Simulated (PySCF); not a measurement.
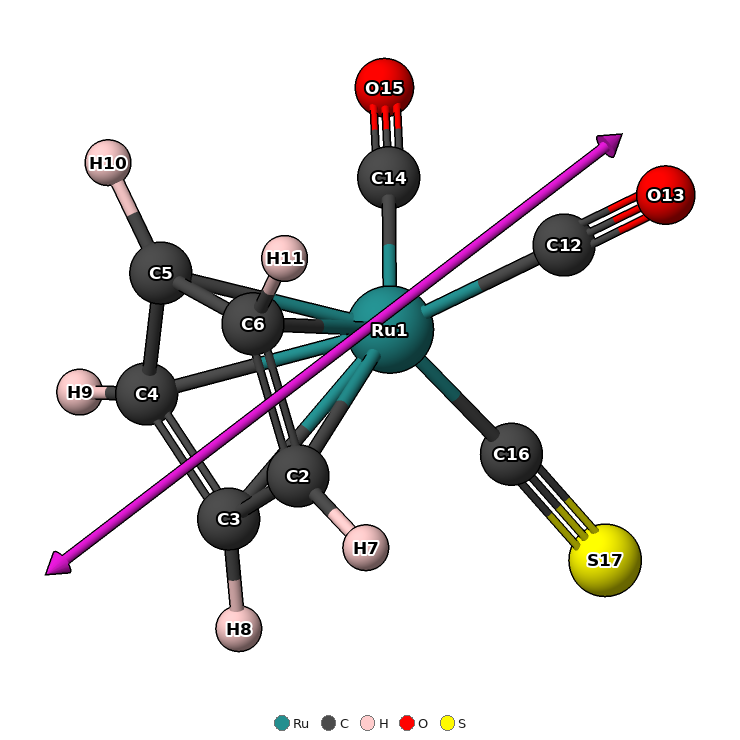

The double arrow shows the direction of the transition dipole to excited singlet state 7 (its length means nothing). The species has charge +1 and is a spin singlet. Computed geometry: PBE0-D3(BJ)/def2-SVP optimisation. No frequency run is at hand to confirm it as a minimum. Properties computed with TDDFT CAM-B3LYP/def2-SVPD, vertical, gas phase, core orbitals frozen in the response, core potentials on Ru (PySCF 2.14.0).

Where does the transition lie, and how strong is it?

Answer. 5.13 eV (242 nm), oscillator strength 0.035, of mixed character, with the largest part HOMO−1 → LUMO (weight 0.38); transition dipole 1.34 D.

The TDDFT CAM-B3LYP/def2-SVPD run behind this (17 atoms in its input) took 8.1 min (wall time) on one thread of Intel Xeon at 2.5 GHz, with a peak memory of 1.9 GiB. The host was shared with other jobs.
